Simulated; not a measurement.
**Single-point calculation, with input and output: ZrS2**

ZrS2 (P-3m1, 3 atoms in the cell), set up with DFT, PBE, plane waves, PAW, Ueff = 30 eV on Zr f.

The structure was built on a prototype by a generator; it need not be a known phase.

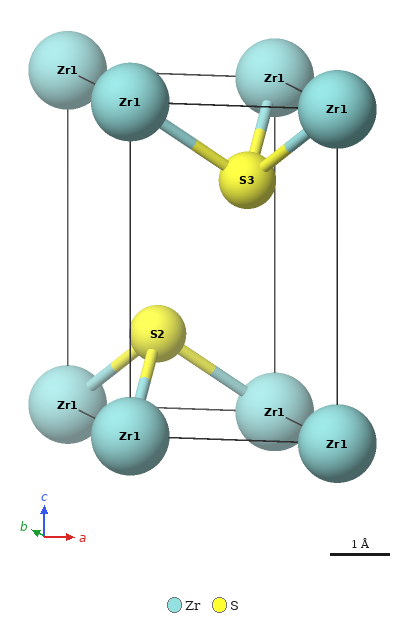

*The structure as given in the input (ball-and-stick view of the cell of the calculation, seen slightly off an axis; atoms are numbered from 1 in the order of the input). An atom can appear more than once, as a periodic image.*

Near neighbours in the periodic cell (some may lie outside the picture): Zr has 6 S at 2.56 Å; S has 3 Zr at 2.56 Å.

Input file
```yaml
crystal:
  lattice:
    - [3.643748191002, 0.0, 0.0]
    - [-1.821874095501, 3.155578498401, -3.182899145689e-33]
    - [0.0, -5.929014208255e-33, 5.805942357172]
  atoms:
    - { symbol: Zr, position: [2.979104055139e-36, 5.958208110279e-36, -5.147557589468e-85] }
    - { symbol: S, position: [0.3333333333333, 0.6666666666667, 0.25100793958] }
    - { symbol: S, position: [0.6666666666667, 0.3333333333333, 0.74899206042] }
basis:
  ecutwfc: 420
  ecutrho_ratio: 4
kpoints:
  mp_grid: { grid: [8, 8, 4] }
hamiltonian:
  xc: pbe
  hubbard: { sites: [{ species: Zr, l: f, u_eff: 30.0 }] }
scf:
  occupations: { method: gaussian, width: 0.05 }
  max_iter: 80
output:
  forces: true
  stress: true
```

Command:
```bash
dft run input.yaml --threads 4 --pin off --max-ram 8192MiB --backend cpu --events-out ev --progress --plain --runs-dir out
```

What the program printed
```
Error: inconsistent input (hamiltonian.hubbard.sites[].l, hamiltonian.hubbard.sites[].shell): the file of Zr doesn't list 4f, and it can't be added: PBE doesn't bind the shell 4f of the free atom, whose level lies at +1.03 eV. Type an atom or ion with it (hamiltonian.pseudopotentials.projection_atoms), take another file or name another shell
```

Outcome

| quantity | value |
| --- | --- |
| outcome | refused by the program |
| space group (tolerance 0.01 Å) | P-3m1 (164) |
| hardware | 4 threads of Arm Neoverse V1, 24 GiB of memory available, shared host |

This input holds a deliberate fault: a U on a shell that isn't there (`hamiltonian.hubbard`). The program refused the input: “inconsistent input (hamiltonian.hubbard.sites[].l, hamiltonian.hubbard.sites[].shell): the file of Zr doesn't list 4f, and it can't be added: PBE doesn't bind the shell 4f of the free atom, whose level lies at +1.03 eV …”

Time and hardware: the run behind this (3 atoms in its input) lasted 0.11 s of wall time on 4 threads of Arm Neoverse V1. The machine was shared with other jobs. The program was a development build.
